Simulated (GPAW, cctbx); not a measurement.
# How the cutoff changes the density of Be₂B

Be₂B (space group Fm3̄m, No. 225), a = 4.582 Å. Three structure factors of the conventional cell, by PBE in GPAW, with cutoffs from 250 eV to 750 eV on a 9 × 9 × 9 mesh. The cell and the atoms were relaxed with PBE first.

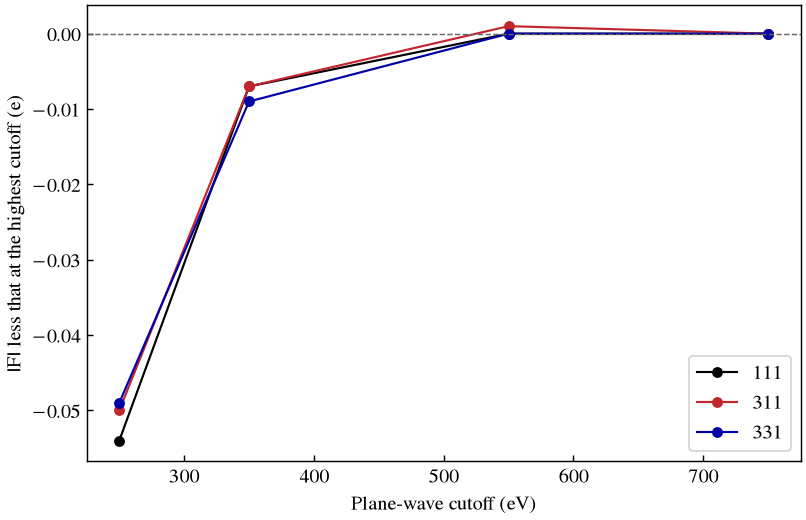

At 250 eV the worst of the three is off by 0.054 e from the last run. From 550 eV on, all three stay within 0.005 e of it. Bonding changes these structure factors by 1.05, 0.21 and 0.09 e.

Unless a measurement is named, the values are calculated.

Wall times of the underlying runs (Be2B), all on 1 thread of Intel Xeon at 2.80GHz (Skylake/Cascade Lake), shared host:

| program | run | level | atoms | k-mesh | cutoff | runs | wall time |
| --- | --- | --- | --- | --- | --- | --- | --- |
| GPAW | SCF and density | PBE | 3 | 9×9×9 | 550 eV | 1 | 17 s |
| cctbx | structure factors | – | – | – | – | 3 | 0.51 to 0.67 s each |
| GPAW | SCF and density | PBE | 3 | 9×9×9 | 250 eV | 1 | 12 s |
| GPAW | SCF and density | PBE | 3 | 9×9×9 | 350 eV | 1 | 12 s |
| GPAW | SCF and density | PBE | 3 | 9×9×9 | 750 eV | 1 | 22 s |

Each time is that of one step. Some steps read the files of earlier runs, which need not all be listed here.
